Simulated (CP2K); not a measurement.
# BLYP-D3(BJ)/DZVP-MOLOPT-SR-GTH (core potential) run of C3H4 (allene)

What is the vertical ionisation energy of C3H4 (allene) at BLYP-D3(BJ)/DZVP-MOLOPT-SR-GTH (core potential)? 

Program for the calculation: CP2K 2026.2.

1 further run of the same task is left out (set aside as unsound or not needed).

## 1. The structure to begin with

The species is C3H4 (7 atoms), meant as a singlet with charge 0. SMILES: `C=C=C`. The coordinates come from a PBE0-D4/def2-TZVP relaxation.

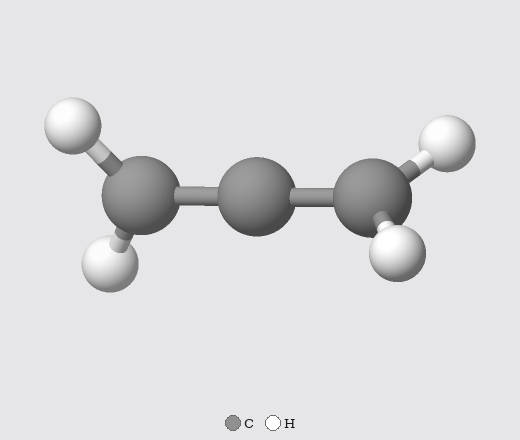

The structure, seen from a chosen angle (carbon grey, hydrogen white).

## 2. The energy at BLYP-D3(BJ)/DZVP-MOLOPT-SR-GTH (core potential)

calc.inp reads:

```
&GLOBAL
 PROJECT_NAME calc
 RUN_TYPE ENERGY
 PRINT_LEVEL MEDIUM
&END
&FORCE_EVAL
 METHOD Quickstep
 &DFT
  BASIS_SET_FILE_NAME BASIS_MOLOPT
  POTENTIAL_FILE_NAME GTH_POTENTIALS
  &QS
   METHOD GPW
   EPS_DEFAULT 1.0E-10
  &END
  &MGRID
   CUTOFF 400
   REL_CUTOFF 50
   NGRIDS 4
  &END
  &POISSON
   PERIODIC NONE
   POISSON_SOLVER MULTIPOLE
  &END
  &SCF
   SCF_GUESS ATOMIC
   EPS_SCF 1.0E-06
   MAX_SCF 80
   ADDED_MOS 5
   &DIAGONALIZATION
    ALGORITHM STANDARD
   &END
   &MIXING
    METHOD DIRECT_P_MIXING
    ALPHA 0.4
   &END
  &END
  &XC
   &XC_FUNCTIONAL BLYP
   &END
   &VDW_POTENTIAL
    POTENTIAL_TYPE PAIR_POTENTIAL
    &PAIR_POTENTIAL
     TYPE DFTD3(BJ)
     PARAMETER_FILE_NAME dftd3.dat
     REFERENCE_FUNCTIONAL BLYP
     R_CUTOFF 15
    &END
   &END
  &END
  &PRINT
   &MOMENTS
    PERIODIC F
    REFERENCE COM
    MAX_MOMENT 1
   &END
   &MO ON
    ENERGIES T
    OCCUPATION_NUMBERS T
    NDIGITS 6
    &EACH
     QS_SCF 0
    &END
    ADD_LAST NUMERIC
   &END
   &HIRSHFELD OFF
   &END
  &END
 &END
 &SUBSYS
  &CELL
   ABC 10.8 9.2 10
   PERIODIC NONE
  &END
  &COORD
   UNIT bohr
   C     -1.9711166     0.6253482    -1.3237343
   C      0.0000000     0.0000000     0.0000000
   C      1.9710977    -0.6253482     1.3237532
   H     -3.6745347    -0.5153283    -1.2930451
   H     -1.9702474     2.3061651    -2.4978589
   H      3.4295317    -1.8384390     0.5458474
   H      2.2152692     0.0475644     3.2450377
  &END
  &TOPOLOGY
   &CENTER_COORDINATES
   &END
  &END
  &KIND C
   BASIS_SET DZVP-MOLOPT-SR-GTH-q4
   POTENTIAL GTH-BLYP-q4
  &END
  &KIND H
   BASIS_SET DZVP-MOLOPT-SR-GTH-q1
   POTENTIAL GTH-BLYP-q1
  &END
 &END
&END
```

The run is started by

```bash
$ OMP_NUM_THREADS=1 cp2k.psmp calc.inp > calc.out
```

Output, shortened:

```text
CP2K| version string:                                       CP2K version 2026.2
[...]
 GLOBAL| Method name                                                        CP2K
[...]
 GLOBAL| Run type                                                         ENERGY
[...]
 DFT| Spin restricted Kohn-Sham (RKS) calculation                            RKS
 DFT| Multiplicity                                                             1
[...]
 DFT| Charge                                                                   0
[...]
 FUNCTIONAL| BECKE88:
 FUNCTIONAL| LYP:
[...]
 QS| Method:                                                                 GPW
[...]
 QS| Density cutoff [a.u.]:                                                200.0
[...]
 QS| Relative density cutoff [a.u.]:                                        25.0
[...]
                             - Atoms:                                          7
[...]
                             - Spherical basis functions:                     59
[...]
 Number of electrons:                                                         16
[...]
     1 P_Mix/Diag. 0.40E+00    0.9     0.88038228       -18.4821806062 -1.85E+01
[...]
    12 DIIS/Diag.  0.97E-06    1.0     0.00000085       -19.3154128108 -9.79E-12
  *** SCF run converged in    12 steps ***
[...]
  Overlap energy of the core charge distribution:               0.00000506321612
  Self energy of the core charge distribution:                -45.69486300868962
  Core Hamiltonian energy:                                     14.52894127460421
  Hartree energy:                                              18.38153053957097
  Exchange-correlation energy:                                 -6.52374131585165
  Dispersion energy:                                           -0.00728536362078
  Total energy:                                               -19.31541281077073
[...]
                     Mulliken Population Analysis
 #  Atom  Element  Kind  Atomic population                           Net charge
       1     C        1          4.159582                             -0.159582
       2     C        1          3.863529                              0.136471
       3     C        1          4.159561                             -0.159561
       4     H        2          0.954392                              0.045608
       5     H        2          0.954287                              0.045713
       6     H        2          0.954383                              0.045617
       7     H        2          0.954267                              0.045733
 # Total charge                             16.000000                 -0.000000
[...]
  Dipole moment [Debye]
    X= -0.6572043E-03 Y=  0.5246973E-03 Z=  0.2290389E-02  Total=      0.0024399
 ENERGY| Total FORCE_EVAL ( QS ) energy [hartree]            -19.315412810770734
[...]
```

It took 14 s on 1 thread of Arm Neoverse V1, shared host; peak memory 0.84 GiB.

## 3. The doublet cation at the same level

gas.inp reads:

```
&GLOBAL
  PROJECT gas
  RUN_TYPE ENERGY
  PRINT_LEVEL MEDIUM
&END GLOBAL

&FORCE_EVAL
  METHOD QS
  &DFT
    BASIS_SET_FILE_NAME BASIS_MOLOPT
    POTENTIAL_FILE_NAME GTH_POTENTIALS
    CHARGE 1
    MULTIPLICITY 2
    UNRESTRICTED_KOHN_SHAM T
    # Quickstep
    &QS
      METHOD GPW
      EPS_DEFAULT 1.0E-10
    &END QS
    # real-space grids
    &MGRID
      CUTOFF 400
      REL_CUTOFF 50
      NGRIDS 4
    &END MGRID
    # cluster boundary conditions
    &POISSON
      PERIODIC NONE
      POISSON_SOLVER MULTIPOLE
    &END POISSON
    # SCF settings
    &SCF
      SCF_GUESS ATOMIC
      EPS_SCF 1.0E-06
      MAX_SCF 50
      &OT ON
        MINIMIZER DIIS
        PRECONDITIONER FULL_ALL
      &END OT
      &OUTER_SCF
        EPS_SCF 1.0E-06
        MAX_SCF 10
      &END OUTER_SCF
    &END SCF
    # functional
    &XC
      &XC_FUNCTIONAL BLYP
      &END XC_FUNCTIONAL
      &VDW_POTENTIAL
        POTENTIAL_TYPE PAIR_POTENTIAL
        &PAIR_POTENTIAL
          TYPE DFTD3(BJ)
          PARAMETER_FILE_NAME dftd3.dat
          REFERENCE_FUNCTIONAL BLYP
          R_CUTOFF 15
        &END PAIR_POTENTIAL
      &END VDW_POTENTIAL
    &END XC
    &PRINT
      &MOMENTS
        PERIODIC F
        REFERENCE COM
        MAX_MOMENT 1
      &END MOMENTS
      &MO_CUBES
        NLUMO 3
        NHOMO -1
        WRITE_CUBE F
      &END MO_CUBES
      &HIRSHFELD OFF
      &END HIRSHFELD
    &END PRINT
  &END DFT
  &SUBSYS
    &CELL
      ABC [angstrom] 10.8 9.2 10
      PERIODIC NONE
    &END CELL
    &COORD
      C     -1.043070     0.330920    -0.700490
      C      0.000000     0.000000     0.000000
      C      1.043060    -0.330920     0.700500
      H     -1.944480    -0.272700    -0.684250
      H     -1.042610     1.220370    -1.321810
      H      1.814830    -0.972860     0.288850
      H      1.172270     0.025170     1.717200
    &END COORD
    &TOPOLOGY
      &CENTER_COORDINATES
      &END CENTER_COORDINATES
    &END TOPOLOGY
    &KIND C
      BASIS_SET DZVP-MOLOPT-SR-GTH-q4
      POTENTIAL GTH-BLYP-q4
    &END KIND
    &KIND H
      BASIS_SET DZVP-MOLOPT-SR-GTH-q1
      POTENTIAL GTH-BLYP-q1
    &END KIND
  &END SUBSYS
&END FORCE_EVAL
```

The run is started by

```bash
$ OMP_NUM_THREADS=1 cp2k.psmp gas.inp > gas.out
```

Output, shortened:

```text
CP2K| version string:                                       CP2K version 2026.2
[...]
 GLOBAL| Method name                                                        CP2K
[...]
 GLOBAL| Run type                                                         ENERGY
[...]
 DFT| Spin unrestricted (spin-polarized) Kohn-Sham calculation               UKS
 DFT| Multiplicity                                                             2
[...]
 DFT| Charge                                                                   1
[...]
 FUNCTIONAL| BECKE88:
 FUNCTIONAL| LYP:
[...]
 QS| Method:                                                                 GPW
[...]
 QS| Density cutoff [a.u.]:                                                200.0
[...]
 QS| Relative density cutoff [a.u.]:                                        25.0
[...]
                             - Atoms:                                          7
[...]
                             - Spherical basis functions:                     59
[...]
 Number of electrons:                                                          8
[...]
     1 OT DIIS     0.15E+00    1.9     0.11742938       -17.5514947548 -1.76E+01
[...]
    36 OT DIIS     0.15E+00    2.1     0.00000060       -18.9561186926 -1.15E-09
  *** SCF run converged in    36 steps ***
[...]
  Overlap energy of the core charge distribution:               0.00000506321630
  Self energy of the core charge distribution:                -45.69486300868962
  Core Hamiltonian energy:                                     14.20294625683374
  Hartree energy:                                              18.74576399268699
  Exchange-correlation energy:                                 -6.20268563306630
  Dispersion energy:                                           -0.00728536362788
  Total energy:                                               -18.95611869264678
[...]
  Dipole moment [Debye]
    X=  0.2366292E-02 Y=  0.4823853E-02 Z=  0.6832304E-03  Total=      0.0054162
[...]
 HOMO - LUMO gap [eV] :    0.418003
 ENERGY| Total FORCE_EVAL ( QS ) energy [hartree]            -18.956118692646783
[...]
```

Run time: 76 s. Hardware: 1 thread of Arm Neoverse V1, shared host; peak memory 1.1 GiB.

## 4. What came out

Level: BLYP-D3(BJ)/DZVP-MOLOPT-SR-GTH (core potential).

| quantity | value |
| --- | --- |
| singlet C3H4: total energy | -19.31541 Eh |
| singlet C3H4: dipole moment | 0.00 D |
| singlet C3H4: HOMO energy | -6.23 eV |
| singlet C3H4: LUMO energy | -0.27 eV |
| singlet C3H4: HOMO–LUMO gap | 5.95 eV |
| singlet C3H4: dispersion energy | -19.13 kJ/mol |
| doublet cation: total energy | -18.95612 Eh |
| doublet cation: HOMO energy (highest over α and β) | -13.74 eV |
| doublet cation: LUMO energy (lowest over α and β) | -13.32 eV |
| doublet cation: dispersion energy | -19.13 kJ/mol |
| doublet cation: ⟨S²⟩ | 0.760 |
| vertical ionisation energy (to the doublet cation) | 9.777 eV |

What this shows: The vertical ionisation energy comes to 9.78 eV (943 kJ/mol). The negative HOMO energy of the first species, 6.23 eV, lies 3.55 eV below that difference.
